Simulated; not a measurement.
**1 ML Cr on Au(111), fcc site, 2 substrate layers: which magnetic order is lowest**

A self-consistent run ends on one state, which hangs on the start. Several orders of 1 ML Cr on Au(111), fcc site, 2 substrate layers are therefore started and their energies compared.

Program: an electronic-structure code. Level of theory: PBE; plane-wave spin-polarised DFT, collinear, PAW, self-consistent single point; PAW set soft_1. Results are calculated unless marked as measured.

## 1. Set-up

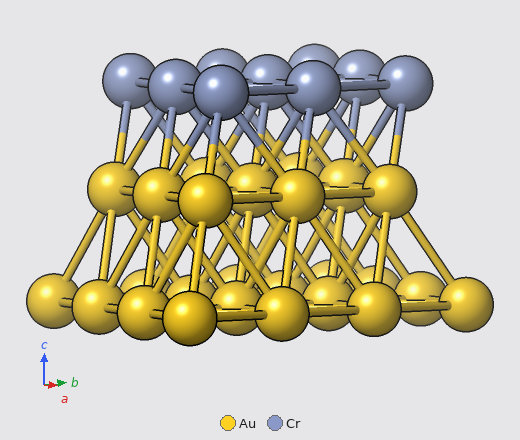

Start, viewed from the side, with the c axis up; gold yellow, chromium light blue. 3×3×1 cells are drawn. Some periodic images of atoms are drawn too.

The cell holds 3 atoms: 2 Au and 1 Cr. Its edges and angles: a = 2.878 Å, b = 2.878 Å, c = 18.502 Å, α = 90.0°, β = 90.0°, γ = 120.0°. pseudomorphic film on the measured substrate lattice, hard-sphere layer spacings, unrelaxed, 14 A of vacuum. Vacuum lies along c.

## 2. Run 1 (ferro +)

The first start has every moment pointing the same way.

Input file input.yaml:

```yaml
crystal:
  lattice:
    - [2.877925, 0.0, 0.0]
    - [-1.438962, 2.492356, 0.0]
    - [0.0, 0.0, 18.50201]
  atoms:
    - { symbol: Au, position: [0.0, 0.0, 0.378337] }
    - { symbol: Au, position: [0.666667, 0.333333, 0.505341] }
    - { symbol: Cr, position: [0.333333, 0.666667, 0.621663], spin: 2.5 }
magnetization:
  spin_polarized: true
kpoints:
  mp_grid: { grid: [16, 16, 1] }
hamiltonian:
  xc: pbe
  pseudopotentials: { kind: paw, paw: { folder: soft_1 } }
scf:
  occupations: { method: fermi_dirac, width: 0.15 }
  lower_state_search: "off"
checkpoint:
  write: ground.run
  compress: false
  write_wavefunctions: false
  write_every: 100000
output:
  write_density: true
  write_potential: true
  elf: true
  volumetric_format: npy
```

Launch:

```
> dft run input.yaml --threads 4 --pin off --max-ram 8192MiB --backend cpu --events-out ev --progress --plain --runs-dir out
```

Numbers of over 12 decimals in the logs are rounded to 6 here.

The program printed:

```text
Warning: the atoms were moved onto the symmetric positions of the space group found under crystal.symmetry.tolerance 1.0e-5 (fractional; no operation is sought that the atoms, as they stand in a round, miss by more than twice it, and no atom is moved by as much as it), and the run uses the moved positions. Before a round's move an operation carried an atom to 2.88e-6 Å from where it should land, the largest such dist [...]
band count auto-derived: 34 (N_el = 52.0; filled up to band 26; 33 by the electrons, moments and atoms)
Engine: dft, aarch64-unknown-linux-gnu
Pseudopotentials: kind: paw
Pseudopotential: Au, paw, valence charge 19, recommended cutoff 420 eV (normal), soft_1/Au.paw
Pseudopotential: Cr, paw, valence charge 14, recommended cutoff 420 eV (normal), soft_1/Cr.paw
Functional definition: PBE
  parameter kappa = 0.804
  parameter beta = 0.066725
  exchange = pbe_x(kappa = kappa, mu = beta*pi^2/3)
  correlation = pbe_c(beta = beta)
Crystal: 3 atoms, lattice volume = 132.711 Å³
Basis set: ecut = 420 eV, 2605 PW (Γ)
Bands: 34, of which v1, the nominal top of the filled ones, is band 26 counted from 1 (25 counted from 0)
Symmetry: 6 space group operations
Space group: P3m1 (ITA 156), of the structure as read, at distance tolerance 5.1e-5 Å
Magnetic group: BNS 156.49 (UNI 1279), of the structure as read, at distance tolerance 5.1e-5 Å
k-points: 30 of 256 (time reversal used)
Non-local potential: Au, projectors of the file, l = 0: 3, l = 1: 2, l = 2: 2, l = 3: 1
Non-local potential: Cr, projectors of the file, l = 0: 3, l = 1: 2, l = 2: 3, l = 3: 1
PAW form: soft (Blöchl's): semilocal exchange-correlation on the pseudo side does not see the compensation charge
PAW one-centre angular grid: Au, 590 points (default); XC on 64 Gauss nodes
PAW one-centre angular grid: Cr, 590 points (default); XC on 64 Gauss nodes
Initial density: superposition of atomic densities (neutral atoms: chi_scale 0, normalization atom)
Starting moments: Σ|m| = 2.5 μB on 1 of 3 sites
Initial wavefunctions: pseudopotential atomic-orbital guess
Functional: x = pbe(κ = 0.804, μ = 0.219515), c = pbe(β = 0.066725)
SCF iter   1: F=—  HF=-29679.390411 eV  |F-HF|=—  |Δ(HF+E_count)|=         —  Δρ=5.44e-2 (↑5.44e-2 ↓2.48e-2)  dr2=6.97e0  dr2_m=6.61e-1  M=2.176 μB ∫|m|=2.217 μB  β_m=0.30  ethr=3.10e-3  ⟨swp⟩=7.5  Hψ=8990  notcnv=0
preconditioner: auto → LDOS  [metal: Δε(μ)=0.015 eV  Ē_g=7.175 eV  σ=0.150 eV  W_gap=0.02  n_scr=12 (ndim 8)  ℏωp=17.1 eV  f_vac=0.563  D(μ)=4.07/eV (n_scr^D=12)]
spin=Collinear: LDOS preconditioning applied to the charge; magnetization (m = ρ↑ − ρ↓) channel mixes plain (no charge-response kernel on spin).
SCF iter   2: F=—  HF=-29678.115019 eV  |F-HF|=—  |Δ(HF+E_count)|=    1.28e0  Δρ=1.93e-2 (↑1.93e-2 ↓1.54e-2)  dr2=1.51e0  dr2_m=6.43e-2  M=2.596 μB ∫|m|=2.636 μB  β_m=1.00  ethr=3.10e-3  ⟨swp⟩=2.0  Hψ=3841  notcnv=0  defer=3
SCF iter   3: F=—  HF=-29677.915763 eV  |F-HF|=—  |Δ(HF+E_count)|=   1.99e-1  Δρ=1.40e-2 (↑1.40e-2 ↓1.35e-2)  dr2=1.34e-1  dr2_m=1.89e-1  M=3.062 μB ∫|m|=3.126 μB  β_m=1.00  ethr=2.90e-3  ⟨swp⟩=2.5  Hψ=3508  notcnv=0  defer=3
SCF iter   4: F=—  HF=-29677.999351 eV  |F-HF|=—  |Δ(HF+E_count)|=   8.36e-2  Δρ=6.16e-3 (↑3.09e-3 ↓6.16e-3)  dr2=3.28e-2  dr2_m=2.14e-2  M=3.261 μB ∫|m|=3.341 μB  β_m=1.00  ethr=2.58e-4  ⟨swp⟩=2.0  Hψ=4200  notcnv=0  defer=6
SCF iter   5: F=—  HF=-29678.032203 eV  |F-HF|=—  |Δ(HF+E_count)|=   3.29e-2  Δρ=4.70e-3 (↑4.70e-3 ↓4.18e-3)  dr2=3.87e-3  dr2_m=2.19e-2  M=3.430 μB ∫|m|=3.516 μB  β_m=0.30  ethr=6.32e-5  ⟨swp⟩=2.0  Hψ=2277  notcnv=0  defer=6
Mixer restart at iter 5: flushing history
spin-set hold released at iteration 5 (site moments contracting): the magnetisation degrees of freedom join the quasi-Newton model from the next iteration; the mixer history was flushed
SCF iter   6: F=—  HF=-29678.073709 eV  |F-HF|=—  |Δ(HF+E_count)|=   4.15e-2  Δρ=5.81e-3 (↑5.81e-3 ↓4.06e-3)  dr2=6.78e-3  dr2_m=2.84e-2  M=3.500 μB ∫|m|=3.587 μB  β_m=0.65  ethr=7.45e-6  ⟨swp⟩=2.0  Hψ=2878  notcnv=0  defer=6
SCF iter   7: F=—  HF=-29678.128925 eV  |F-HF|=—  |Δ(HF+E_count)|=   5.52e-2  Δρ=4.39e-3 (↑4.39e-3 ↓2.61e-3)  dr2=1.68e-2  dr2_m=1.46e-2  M=3.678 μB ∫|m|=3.771 μB  β_m=0.82  ethr=7.45e-6  ⟨swp⟩=2.3  Hψ=3899  notcnv=0  defer=6
SCF iter   8: F=—  HF=-29678.138878 eV  |F-HF|=—  |Δ(HF+E_count)|=   9.95e-3  Δρ=4.64e-3 (↑4.64e-3 ↓1.32e-3)  dr2=2.15e-2  dr2_m=9.08e-3  M=3.794 μB ∫|m|=3.889 μB  β_m=0.64  ethr=7.45e-6  ⟨swp⟩=2.1  Hψ=3851  notcnv=0  defer=6
SCF iter   9: F=—  HF=-29678.136435 eV  |F-HF|=—  |Δ(HF+E_count)|=   2.44e-3  Δρ=8.93e-4 (↑8.93e-4 ↓3.56e-4)  dr2=1.27e-3  dr2_m=3.26e-4  M=3.813 μB ∫|m|=3.909 μB  β_m=0.73  ethr=7.45e-6  ⟨swp⟩=2.0  Hψ=3872  notcnv=0  defer=6
SCF iter  10: F=—  HF=-29678.136650 eV  |F-HF|=—  |Δ(HF+E_count)|=   2.16e-4  Δρ=1.57e-4 (↑1.51e-4 ↓1.57e-4)  dr2=1.38e-4  dr2_m=1.59e-5  M=3.824 μB ∫|m|=3.921 μB  β_m=0.69  ethr=2.45e-6  ⟨swp⟩=2.1  Hψ=3022  notcnv=0  defer=6
SCF iter  11: F=—  HF=-29678.136679 eV  |F-HF|=—  |Δ(HF+E_count)|=   2.88e-5  Δρ=1.28e-4 (↑1.28e-4 ↓1.04e-4)  dr2=3.42e-5  dr2_m=1.13e-5  M=3.826 μB ∫|m|=3.923 μB  β_m=0.74  ethr=2.65e-7  ⟨swp⟩=2.2  Hψ=3166  notcnv=0  defer=6
SCF iter  12: F=—  HF=-29678.136715 eV  |F-HF|=—  |Δ(HF+E_count)|=   3.63e-5  Δρ=6.20e-5 (↑6.20e-5 ↓5.67e-5)  dr2=6.23e-6  dr2_m=3.38e-6  M=3.830 μB ∫|m|=3.927 μB  β_m=0.87  ethr=6.57e-8  ⟨swp⟩=2.4  Hψ=3312  notcnv=0  defer=6
SCF iter  13: F=—  HF=-29678.136726 eV  |F-HF|=—  |Δ(HF+E_count)|=   1.09e-5  Δρ=2.92e-5 (↑2.92e-5 ↓2.03e-5)  dr2=4.42e-6  dr2_m=2.16e-7  M=3.833 μB ∫|m|=3.930 μB  β_m=0.77  ethr=1.20e-8  ⟨swp⟩=2.7  Hψ=3741  notcnv=0  defer=6
SCF iter  14: F=—  HF=-29678.136727 eV  |F-HF|=—  |Δ(HF+E_count)|=   4.91e-7  Δρ=1.06e-5 (↑1.06e-5 ↓4.97e-6)  dr2=1.68e-7  dr2_m=2.74e-8  M=3.834 μB ∫|m|=3.932 μB  β_m=0.68  ethr=8.51e-9  ⟨swp⟩=2.0  Hψ=2819  notcnv=0  defer=6
SCF iter  15: F=-29678.136727 eV  HF=-29678.136727 eV  |F-HF|=5.54e-9  |Δ(HF+E_count)|=   8.99e-9  Δρ=3.17e-6 (↑3.17e-6 ↓1.68e-6)  dr2=1.92e-8  dr2_m=4.57e-9  M=3.835 μB ∫|m|=3.932 μB  ethr=1.92e-10  ⟨swp⟩=6.5  Hψ=6621  notcnv=0
SCF 1 converged in 15 iterations: F = -29678.136727 eV  dr2 = 1.92e-8
  greatest PAW one-centre occupation: 1.000 electrons in one spin orbital (limit 2), on the Au atom at site 1 (counted from 0), in its partial waves of l = 0
WARN: The output density's exchange-correlation potential varies sharply where the density is thin. Do not read a vacuum level from v_tot or v_xc, or from such a field of the output density. On a cell that repeats whose density bears no net charge and no dipole along the vacuum's axis use v_es (v_loc + v_h of the components); under efield.dipole_correction with no amplitude use v_es + v_field, which holds any externa [...]
SCF converged after 15 iterations
Magnetization: 3.8346 μB (27.9173 up, 24.0827 down)
Absolute magnetization: 3.9336 μB (∫|ρ↑−ρ↓|, with the PAW one-centre terms)
Spin contamination: 0.1038 ħ² per cell (⟨S²⟩ above its minimum at these occupations)
Per-site moments (μB) at R_I (Å): [(-0.012666, 1.187144), (0.075906, 1.121571), (3.295925, 1.121571)]
Free energy (F): -29678.136727 eV
Harris-Foulkes:  -29678.136727 eV  (|F-HF|=5.54e-9)
Internal energy: -29677.941984 eV  (E = F + TS)
E sigma→0 (E₀):  -29678.039355 eV
Entropy (-TS):   -0.194743 eV (-64.914 meV/atom)
Fermi energy:    4.045478 eV
--- Per-component energies (eV) ---
  E_band       = -1389.809454
  E_kinetic    = 1455.326840
  E_local      = -50397.390992  (includes V_loc(G=0)·N_el)
  E_nonlocal   = 245.041696
  E_hartree    = 24522.070071
  E_xc         = -543.485656
  E_vxc        = -666.279627  (∫ρ·V_xc dr)
  E_paw        = -20687.292349  (= ΣΔE_a)
  E_vpaw       = -1070.650824  (= ΣTr[D̂ρ^β])
  E_aug_tail   = 0.004125  (compensation charges beyond the density's cutoff)
  E_ewald      = 15727.784281
  E_smearing   = -0.194743  (= −TS)
  E_closure    = -0.000000  (closes the sum)
  Σ components = -29678.136727   (vs F -29678.136727, Δ=0.00e0)
--- Band table (eV; the first three rows and the last of 60) ---
  k-point 0 ↑: bands = [... 22 lower, 1.6214, 1.7532, 1.7532, 2.7600, 2.8813, 2.8813, 3.9042, 3.9042, ... 4 higher]
  k-point 1 ↑: bands = [... 22 lower, 1.5211, 1.7496, 1.7554, 2.7862, 2.8667, 2.9292, 3.7346, 3.8994, ... 4 higher]
  k-point 2 ↑: bands = [... 22 lower, 1.2746, 1.7383, 1.8431, 2.7004, 2.8646, 3.0691, 3.8654, 3.8859, ... 4 higher]
  k-point 29 ↓: bands = [... 22 lower, 4.2795, 4.7362, 5.1346, 5.5142, 6.5068, 7.2414, 7.9911, 9.0703, ... 4 higher]
```

Elapsed: 15 s, on 4 threads of Arm Neoverse V1, shared host; peak memory 0.58 GiB; 56 s of CPU time.

Site moment by atom:

| atom | site moment (μB) |
| --- | --- |
| Au1 | -0.01 |
| Au2 | 0.08 |
| Cr3 | 3.30 |

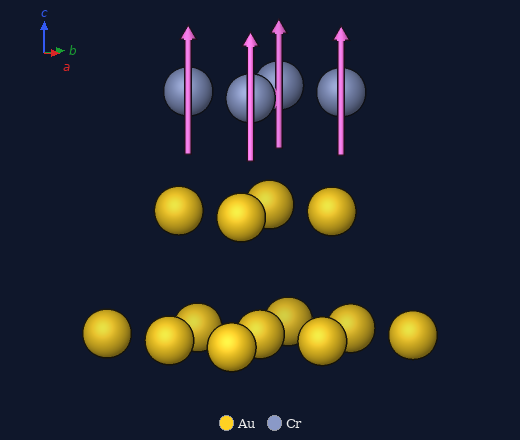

Site moment as arrows, the longest 3.30 μB. Up and down stand for the sign. Arrows give size and sign along the axis of quantisation, drawn up and down the page. 2×2×1 cells are drawn. Some periodic images of atoms are drawn too.

The run ends ferromagnetic, with moments up to 3.30 μB.

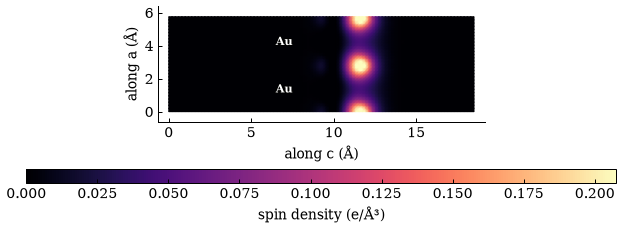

Spin density in the ca plane at fractional y = 0.000, with atoms of Au within 0.2 Å of it. The map starts off the cell's origin, so that atoms lie inside it.

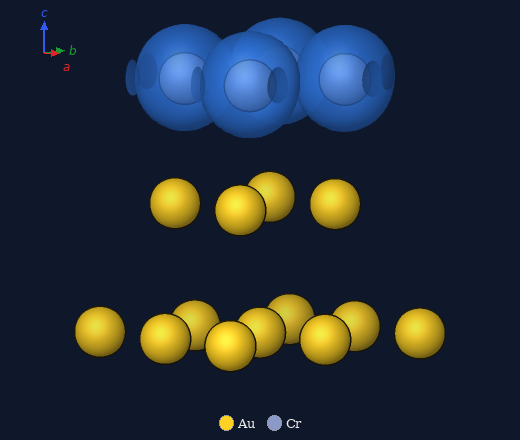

Surface of spin density = 0.21 e/Å³, which holds about 70 % of the integral of its size. 2×2×1 cells are drawn.

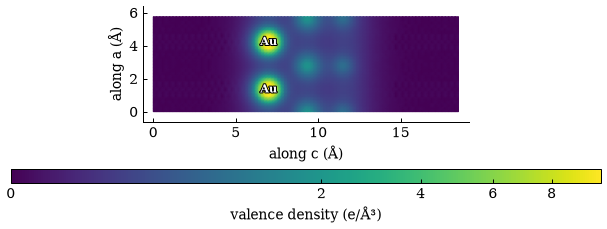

Valence density in the ca plane at fractional y = 0.000, with atoms of Au within 0.2 Å of it. It is the smooth field of the valence electrons, not physical close to the nuclei. The map starts off the cell's origin, so that atoms lie inside it. The colour scale is stretched toward low values.

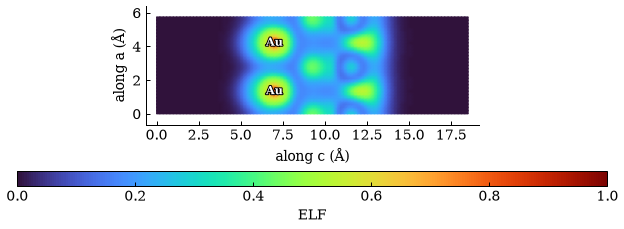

ELF in the ca plane at fractional y = 0.000, with atoms of Au within 0.2 Å of it. It is the smooth field of the valence electrons, not physical close to the nuclei. The map starts off the cell's origin, so that atoms lie inside it.

## 3. Order 2, typed as antiferro q=(0,1/2,0) +−

Wavevectors q are in fractions of the reciprocal vectors of the first cell as typed.

Now an order with opposed moments, at the same cutoff and smearing.

The cell is doubled to 6 atoms to hold this order.

input.yaml, the sections that differ from step 2:

```yaml
crystal:
  lattice:
    - [2.877925, 0.0, 0.0]
    - [-2.877924, 4.984712, 0.0]
    - [0.0, 0.0, 18.50201]
  atoms:
    - { symbol: Au, position: [0.0, 0.0, 0.378337] }
    - { symbol: Au, position: [0.0, 0.5, 0.378337] }
    - { symbol: Au, position: [0.666667, 0.1666665, 0.505341] }
    - { symbol: Au, position: [0.666667, 0.6666665, 0.505341] }
    - { symbol: Cr, position: [0.333333, 0.3333335, 0.621663], spin: 2.5 }
    - { symbol: Cr, position: [0.333333, 0.8333335, 0.621663], spin: -2.5 }
kpoints:
  mp_grid: { grid: [16, 8, 1] }
# magnetization, hamiltonian, scf, checkpoint: as in step 2
# output: removed
```

The program printed:

```text
[...]
Crystal: 6 atoms, lattice volume = 265.423 Å³
Basis set: ecut = 420 eV, 5213 PW (Γ)
Bands: 68, of which v1, the nominal top of the filled ones, is band 52 counted from 1 (51 counted from 0)
Symmetry: 2 space group operations
[...]
k-points: 41 of 128 (time reversal used)
[...]
Starting moments: Σ|m| = 5 μB on 2 of 6 sites
Starting magnetic order: antiferromagnet; a translation exchanges its spin sublattices: spin-degenerate at every k-point
[...]
SCF iter   1: F=—  HF=-59359.354203 eV  |F-HF|=—  |Δ(HF+E_count)|=         —  Δρ=3.83e-2 (↑3.83e-2 ↓3.83e-2)  dr2=1.43e1  dr2_m=6.62e-1  M=0.000 μB ∫|m|=4.948 μB  β_m=0.30  ethr=3.10e-3  ⟨swp⟩=7.3  Hψ=11795  notcnv=0  defer=49
[...]
SCF iter  14: F=-59357.045936 eV  HF=-59357.045936 eV  |F-HF|=9.31e-10  |Δ(HF+E_count)|=   1.14e-6  Δρ=1.10e-6 (↑1.10e-6 ↓1.10e-6)  dr2=6.79e-9  dr2_m=1.66e-9  M=0.000 μB ∫|m|=7.980 μB  ethr=9.62e-11  ⟨swp⟩=3.0  Hψ=5262  notcnv=0
SCF 1 converged in 14 iterations: F = -59357.045936 eV  dr2 = 6.79e-9
[...]
SCF converged after 14 iterations
Magnetization: 0.0000 μB (52.0000 up, 52.0000 down)
Absolute magnetization: 7.9915 μB (∫|ρ↑−ρ↓|, with the PAW one-centre terms)
[...]
Per-site moments (μB) at R_I (Å): [(-0.00527616, 1.187144), (0.00527616, 1.187144), (0.026347, 1.121570), (-0.026347, 1.121570), (3.486337, 1.121570), (-3.486337, 1.121570)]
Free energy (F): -59357.045936 eV
[...]
Internal energy: -59356.781820 eV  (E = F + TS)
E sigma→0 (E₀):  -59356.913878 eV
Entropy (-TS):   -0.264116 eV (-44.019 meV/atom)
Fermi energy:    3.971521 eV
[...]
```

Wall time 23 s (4 threads); peak memory 1.2 GiB; 88 s of CPU time.

Site moment by atom:

| atom | site moment (μB) |
| --- | --- |
| Au1 | -0.01 |
| Au2 | 0.01 |
| Au3 | 0.03 |
| Au4 | -0.03 |
| Cr5 | 3.49 |
| Cr6 | -3.49 |

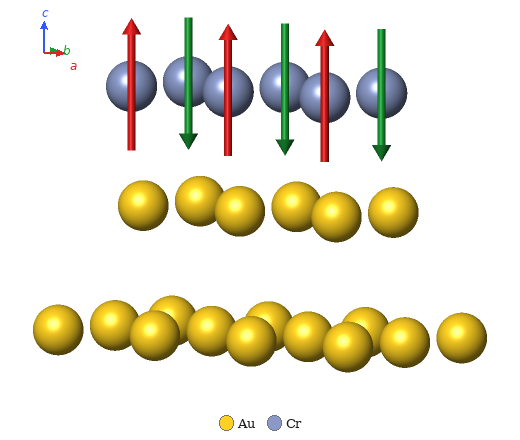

Site moment as arrows, the longest 3.49 μB. Up and down stand for the sign. Arrows give size and sign along the axis of quantisation, drawn up and down the page. The two directions have two colours. 3×1×1 cells are drawn. Some periodic images of atoms are drawn too.

The run ends antiferromagnetic, with moments up to 3.49 μB, 129 meV an atom below the first run in free energy.

## 4. Ranking

Lowest of the starts tried; no proof of the ground state. Ranking, by row:

| typed order | final state | order kept | energy over the lowest (meV an atom) | energy (meV a magnetic atom) | largest moment (μB) | net moment (μB a cell) | atoms |
| --- | --- | --- | --- | --- | --- | --- | --- |
| antiferro q=(0,1/2,0) +- | antiferromagnetic | yes | 0 | 0 | 3.486 | 0 | 6 |
| ferro + | ferromagnetic | yes | 128.7 | 386.2 | 3.296 | 3.835 | 3 |

## 5. What came out

| Property | Result |
| --- | --- |
| lowest state found | antiferromagnetic (typed antiferro q=(0,1/2,0) +−) |
| largest site moment in that state | 3.49 μB |
| net moment a cell in that state | 0 μB |
| next state | ferromagnetic, 386 meV a magnetic atom higher |

What this shows: Of the runs that finished, the antiferromagnetic state from the start «antiferro q=(0,1/2,0) +−» lies lowest, with moments up to 3.49 μB, 386 meV a magnetic atom below the next, a ferromagnetic state. The moments on Cr change by no more than 6 % between the orders, so they keep their size. A coupling run on the lowest state with moments reads a negative rotation (-86 meV a cell at q = (0.33, -0.33, 0.00) of its cell, a point of a coarse mesh), so another order, collinear or not, may lie lower; for orders in the ranking the self-consistent energies outweigh this reading.

**Limits.** Only free energies at a smearing of 0.15 eV are compared; with states at the Fermi level the differences shift at zero width. Only 2 distinct collinear end states were compared; further patterns, canted and longer-period orders are not in the ranking. The program's own search for lower states was off in the run that this rests on.

[Logs and program files are shortened in this print: banners, set-up blocks, solver, clock and traceback lines can be left out without a mark of their own.]

[Logs are printed without paths, hosts, clocks, repeated set-up lines and the standing remarks that a program may print on its own settings, such as how far it seeks lower states.]

[Hosts, paths, dates, database ids (printed as entryN), source tags and the programs' standing remarks are cut or masked in the printed files.]

[Where a cell is said to come from a database of computed structures, the database is the Materials Project.]
